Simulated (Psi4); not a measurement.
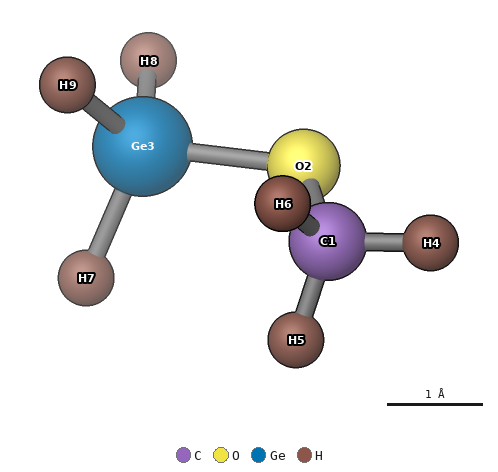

The structure (ball-and-stick view, seen at a tilt; atoms are numbered from 1 in the order of the input). Sticks mark near contacts. Bond lengths as drawn: C–H 1.09 to 1.10 Å, C–O 1.41 Å, Ge–H 1.53 to 1.54 Å and Ge–O 1.78 Å.

# CH₆GeO: single-point calculation

The run: single-point calculation of CH₆GeO. Method and program: MP2/def2-TZVP, RHF (Psi4 1.11).

The geometry comes from this level: PBE0-D4/def2-TZVP.

## Input file (calc.inp)
```
memory 1600 MB

molecule mol {
  0 1
  C     -0.461600     0.939500    -0.879600
  O     -0.657300    -0.383600    -0.447300
  Ge     0.409500    -1.004400     0.834300
  H     -1.194400     1.152600    -1.661500
  H      0.540900     1.094500    -1.301500
  H     -0.607700     1.666800    -0.069200
  H      1.870200    -0.939000     0.345100
  H     -0.054100    -2.444000     1.070300
  H      0.242900    -0.128600     2.092200
  symmetry c1
}

set {
  basis def2-TZVP
  num_frozen_docc 11
}

energy("mp2")
print_variables()
```

Run on 1 thread of Intel Xeon @ 2.50GHz (Skylake/Cascade Lake), 176 GiB of memory available, shared host.

Command:
```bash
psi4 calc.inp calc.out -n 1
```

## Output
```
Psi4 1.11 release

    SCF Algorithm Type (re)set to DF.

   => Loading Basis Set <=

    Name: DEF2-TZVP
    Role: ORBITAL
    Keyword: BASIS

         ---------------------------------------------------------
                                   SCF
                              RHF Reference
                        1 Threads,   1525 MiB Core
         ---------------------------------------------------------

  ==> Geometry <==

    Molecular point group: c1
    Full point group: C1

    Geometry (in Angstrom), charge = 0, multiplicity = 1:

       Center              X                  Y                   Z               Mass
    ------------   -----------------  -----------------  -----------------  -----------------
         C           -0.600741203937     1.575853242210    -1.291239318951    12.000000000000
         O           -0.796441203937     0.252753242210    -0.858939318951    15.994914619570
         GE           0.270358796063    -0.368046757790     0.422660681049    73.921177761000
         H           -1.333541203937     1.788953242210    -2.073139318951     1.007825032230
         H            0.401758796063     1.730853242210    -1.713139318951     1.007825032230
         H           -0.746841203937     2.303153242210    -0.480839318951     1.007825032230
         H            1.731058796063    -0.302646757790    -0.066539318951     1.007825032230
         H           -0.193241203937    -1.807646757790     0.658660681049     1.007825032230
         H            0.103758796063     0.507753242210     1.680560681049     1.007825032230

  Running in c1 symmetry.

  Rotational constants: A =      0.99294  B =      0.13467  C =      0.12717 [cm^-1]
  Rotational constants: A =  29767.50383  B =   4037.17726  C =   3812.40534 [MHz]
  Nuclear repulsion =  205.435326497741073

  Charge       = 0
  Multiplicity = 1
  Electrons    = 52
  Nalpha       = 26
  Nbeta        = 26

  ==> Algorithm <==

  SCF Algorithm Type is DF.
  DIIS enabled.
  MOM disabled.
  Fractional occupation disabled.
  Guess Type is SAD.
  Energy threshold   = 1.00e-08
  Density threshold  = 1.00e-08
  Integral threshold = 1.00e-12

  ==> Primary Basis <==

  Basis Set: DEF2-TZVP
    Blend: DEF2-TZVP
    Number of shells: 62
    Number of basis functions: 146
    Number of Cartesian functions: 163
    Spherical Harmonics?: true
    Max angular momentum: 3

   => Loading Basis Set <=

    Name: (DEF2-TZVP AUX)
    Role: JKFIT
    Keyword: DF_BASIS_SCF

  ==> Integral Setup <==

  DFHelper Memory: AOs need 0.090 GiB; user supplied 1.118 GiB.
  SCF_SUBTYPE=INCORE selected. In-core MEM_DF algorithm will be used.
  Using in-core AOs.

  ==> MemDFJK: Density-Fitted J/K Matrices <==

    J tasked:                   Yes
    K tasked:                   Yes
    wK tasked:                   No
    Memory [MiB]:              1144
    Algorithm:                 Core
    Schwarz Cutoff:           1E-12
    Mask sparsity (%):       1.1916
    Fitting Condition:        1E-10

   => Auxiliary Basis Set <=

  Basis Set: (DEF2-TZVP AUX)
    Blend: DEF2-UNIVERSAL-JKFIT
    Number of shells: 146
    Number of basis functions: 526
    Number of Cartesian functions: 673
    Spherical Harmonics?: true
    Max angular momentum: 5

  Minimum eigenvalue in the overlap matrix is 1.4834211203E-03.
  Reciprocal condition number of the overlap matrix is 2.0989163395E-04.
    Using symmetric orthogonalization.

  ==> Pre-Iterations <==

  SCF Guess: Superposition of Atomic Densities via on-the-fly atomic UHF (no occupation information).

   -------------------------
    Irrep   Nso     Nmo
   -------------------------
     A        146     146
   -------------------------
    Total     146     146
   -------------------------

  ==> Iterations <==

                           Total Energy        Delta E     RMS |[F,P]|

   @DF-RHF iter SAD: -2187.29328557949020   -2.18729e+03   0.00000e+00
   @DF-RHF iter   1: -2190.34888772808290   -3.05560e+00   1.86762e-02 DIIS/ADIIS
   @DF-RHF iter   2: -2190.86884169917857   -5.19954e-01   1.69033e-02 DIIS/ADIIS
   @DF-RHF iter   3: -2191.62973501078750   -7.60893e-01   9.06360e-04 DIIS/ADIIS
   @DF-RHF iter   4: -2191.63517638017402   -5.44137e-03   2.18059e-04 DIIS/ADIIS
   @DF-RHF iter   5: -2191.63561143992865   -4.35060e-04   8.18566e-05 DIIS
   @DF-RHF iter   6: -2191.63568180677430   -7.03668e-05   1.95161e-05 DIIS
   @DF-RHF iter   7: -2191.63568994005709   -8.13328e-06   6.91398e-06 DIIS
   @DF-RHF iter   8: -2191.63569120678630   -1.26673e-06   1.95159e-06 DIIS
   @DF-RHF iter   9: -2191.63569130904125   -1.02255e-07   4.83306e-07 DIIS
   @DF-RHF iter  10: -2191.63569131511076   -6.06951e-09   1.14996e-07 DIIS
   @DF-RHF iter  11: -2191.63569131548275   -3.71983e-10   2.44985e-08 DIIS
   @DF-RHF iter  12: -2191.63569131549502   -1.22782e-11   6.14133e-09 DIIS
  Energy and wave function converged.

  ==> Post-Iterations <==

    Orbital Energies [Eh]
    ---------------------

    Doubly Occupied:

       1A   -405.242904     2A    -52.149557     3A    -46.237330
       4A    -46.237282     5A    -46.237256     6A    -20.540425
       7A    -11.270515     8A     -7.195410     9A     -5.171708
      10A     -5.171164    11A     -5.171012    12A     -1.652058
      13A     -1.646722    14A     -1.646215    15A     -1.642347
      16A     -1.642159    17A     -1.325374    18A     -0.914192
      19A     -0.737136    20A     -0.623333    21A     -0.613642
      22A     -0.592444    23A     -0.489489    24A     -0.480623
      25A     -0.454242    26A     -0.429562

    Virtual:

      27A      0.123760    28A      0.155569    29A      0.172809
      30A      0.184390    31A      0.189822    32A      0.230148
      33A      0.232056    34A      0.254528    35A      0.291514
      36A      0.297830    37A      0.337169    38A      0.341652
      39A      0.368178    40A      0.375207    41A      0.429905
      42A      0.447595    43A      0.516929    44A      0.527104
      45A      0.540721    46A      0.566018    47A      0.607101
      48A      0.644373    49A      0.644665    50A      0.657976
      51A      0.672056    52A      0.673028    53A      0.733452
      54A      0.798728    55A      0.799184    56A      0.884414
      57A      0.940133    58A      0.962414    59A      1.009810
      60A      1.073377    61A      1.110417    62A      1.134696
      63A      1.146469    64A      1.154183    65A      1.185030
      66A      1.202501    67A      1.264018    68A      1.286070
      69A      1.291744    70A      1.350003    71A      1.399030
      72A      1.417077    73A      1.508546    74A      1.566111
      75A      1.716284    76A      1.773209    77A      1.802569
      78A      1.839054    79A      1.876266    80A      1.963510
      81A      2.012928    82A      2.043962    83A      2.072999
      84A      2.149678    85A      2.153712    86A      2.172791
      87A      2.187513    88A      2.238002    89A      2.262193
      90A      2.303900    91A      2.334806    92A      2.435774
      93A      2.435841    94A      2.594115    95A      2.601180
      96A      2.634875    97A      2.657716    98A      2.665046
      99A      2.720513   100A      2.724476   101A      2.788983
     102A      2.833541   103A      2.850620   104A      2.887721
     105A      2.935252   106A      2.963485   107A      3.046427
     108A      3.052850   109A      3.122767   110A      3.201300
     111A      3.247541   112A      3.276360   113A      3.309121
     114A      3.327498   115A      3.432252   116A      3.489146
     117A      3.564455   118A      3.640591   119A      3.767727
     120A      3.778504   121A      3.843104   122A      3.895750
     123A      3.912139   124A      3.985425   125A      4.529346
     126A      4.597888   127A      4.706318   128A      4.832466
     129A      4.834572   130A      4.890024   131A      5.269837
     132A      5.671652   133A      5.677841   134A      5.830280
     135A      5.841239   136A      6.233836   137A      6.256481
     138A      6.398143   139A      6.490114   140A      7.084109
     141A      7.169955   142A      7.285135   143A      7.583465
     144A      7.644637   145A     23.433818   146A     45.416012

    Final Occupation by Irrep:
              A
    DOCC [    26 ]
    NA   [    26 ]
    NB   [    26 ]

  @DF-RHF Final Energy: -2191.63569131549502

   => Energetics <=

    Nuclear Repulsion Energy =            205.4353264977410731
    One-Electron Energy =               -3463.1138281067742355
    Two-Electron Energy =                1066.0428102935379684
    Total Energy =                      -2191.6356913154950234

Computation Completed

Properties will be evaluated at   0.000000,   0.000000,   0.000000 [a0]

Properties computed using the SCF density matrix

 Multipole Moments:

 ------------------------------------------------------------------------------------
     Multipole            Electronic (a.u.)      Nuclear  (a.u.)        Total (a.u.)
 ------------------------------------------------------------------------------------

 L = 1.  Multiply by 2.5417464519 to convert [e a0] to [Debye]
 Dipole X            :          2.9498580           -2.5729426            0.3769153
 Dipole Y            :         -7.1466717            7.4078560            0.2611843
 Dipole Z            :          6.0655463           -5.8359365            0.2296098
 Magnitude           :                                                    0.5128383

 ------------------------------------------------------------------------------------

	total time  =          3 seconds =       0.05 minutes

  //>>>>>>>>>>>>>>>>>>>>>>>>>>>>>>>>>>>//
  //               DFMP2               //
  //<<<<<<<<<<<<<<<<<<<<<<<<<<<<<<<<<<<//

   => Loading Basis Set <=

    Name: (DEF2-TZVP AUX)
    Role: RIFIT
    Keyword: DF_BASIS_MP2

	 --------------------------------------------------------
	                          DF-MP2
	      2nd-Order Density-Fitted Moller-Plesset Theory
	              RMP2 Wavefunction,   1 Threads

	 --------------------------------------------------------

   => Auxiliary Basis Set <=

  Basis Set: (DEF2-TZVP AUX)
    Blend: DEF2-TZVP-RI
    Number of shells: 123
    Number of basis functions: 401
    Number of Cartesian functions: 502
    Spherical Harmonics?: true
    Max angular momentum: 5

	 --------------------------------------------------------
	                 NBF =   146, NAUX =   401
	 --------------------------------------------------------
	   CLASS    FOCC     OCC    AOCC    AVIR     VIR    FVIR
	   PAIRS      11      26      15     120     120       0
	 --------------------------------------------------------

	-----------------------------------------------------------
	 ==================> DF-MP2 Energies <====================
	-----------------------------------------------------------
	 Reference Energy          =   -2191.6356913154950234 [Eh]
	 Singles Energy            =      -0.0000000000000000 [Eh]
	 Same-Spin Energy          =      -0.1664085973678959 [Eh]
	 Opposite-Spin Energy      =      -0.4963534146197554 [Eh]
	 Correlation Energy        =      -0.6627620119876513 [Eh]
	 Total Energy              =   -2192.2984533274825480 [Eh]
	-----------------------------------------------------------
	 ================> DF-SCS-MP2 Energies <==================
	-----------------------------------------------------------
	 SCS Same-Spin Scale       =       0.3333333333333333 [-]
	 SCS Opposite-Spin Scale   =       1.2000000000000000 [-]
	 SCS Same-Spin Energy      =      -0.0554695324559653 [Eh]
	 SCS Opposite-Spin Energy  =      -0.5956240975437065 [Eh]
	 SCS Correlation Energy    =      -0.6510936299996718 [Eh]
	 SCS Total Energy          =   -2192.2867849454946736 [Eh]
	-----------------------------------------------------------

	total time  =          1 seconds =       0.02 minutes

  Variable Map:
  ----------------------------------------------------------------------------
  "CURRENT CORRELATION ENERGY"           =>      -0.662762011988
  "CURRENT ENERGY"                       =>   -2192.298453327483
  "CURRENT REFERENCE ENERGY"             =>   -2191.635691315495
  "CUSTOM SCS-MP2 CORRELATION ENERGY"    =>      -0.651093630000
  "CUSTOM SCS-MP2 TOTAL ENERGY"          =>   -2192.286784945495
  "DD SOLVATION ENERGY"                  =>       0.000000000000
  "HF KINETIC ENERGY"                    =>    2191.443021838563
  "HF POTENTIAL ENERGY"                  =>   -4383.078713154058
  "HF TOTAL ENERGY"                      =>   -2191.635691315495
  "HF VIRIAL RATIO"                      =>       2.000087918999
  "MP2 CORRELATION ENERGY"               =>      -0.662762011988
  "MP2 DOUBLES ENERGY"                   =>      -0.662762011988
  "MP2 OPPOSITE-SPIN CORRELATION ENERGY" =>      -0.496353414620
  "MP2 SAME-SPIN CORRELATION ENERGY"     =>      -0.166408597368
  "MP2 SINGLES ENERGY"                   =>      -0.000000000000
  "MP2 TOTAL ENERGY"                     =>   -2192.298453327483
  "NUCLEAR REPULSION ENERGY"             =>     205.435326497741
  "ONE-ELECTRON ENERGY"                  =>   -3463.113828106774
  "PCM POLARIZATION ENERGY"              =>       0.000000000000
  "PE ENERGY"                            =>       0.000000000000
  "SCF ITERATION ENERGY"                 =>   -2191.635691315495
  "SCF ITERATIONS"                       =>      12.000000000000
  "SCF TOTAL ENERGY"                     =>   -2191.635691315495
  "SCS-MP2 CORRELATION ENERGY"           =>      -0.651093630000
  "SCS-MP2 TOTAL ENERGY"                 =>   -2192.286784945495
  "TWO-ELECTRON ENERGY"                  =>    1066.042810293538

  Array Variable Map:
  ----------------------------------------------------------------------------
  "CURRENT DIPOLE"                       =>       0.376915326138 ... 0.229609809500 1 by 3
  "SCF DIPOLE"                           =>       0.376915326138 ... 0.229609809500 1 by 3
  "SCF TOTAL ENERGIES"                   =>   -2187.293285579490 ... -2191.635691315495 1 by 13

    Psi4 run time: 0:00:04.78
```

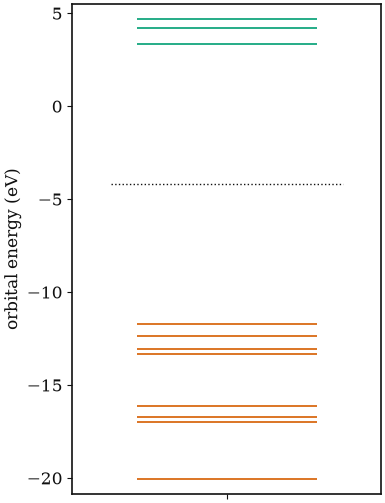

Orbital energies near the frontier (SCF reference); the dotted line parts filled from empty levels, and levels within 0.02 eV of each other stand side by side. Highest filled −11.69 eV, lowest empty 3.37 eV, 15.06 eV apart.

## Results in brief

- outcome: converged
- total energy: −2192.298453 hartree
- SCF energy: −2191.635691 hartree
- MP2 energy: −2192.298453 hartree
- correlation energy: −0.662762 hartree
- basis functions: 146
- HOMO of the SCF reference: −11.69 eV
- LUMO of the SCF reference: 3.37 eV
- wall time: 6.3 s
- peak memory: 0.3 GiB
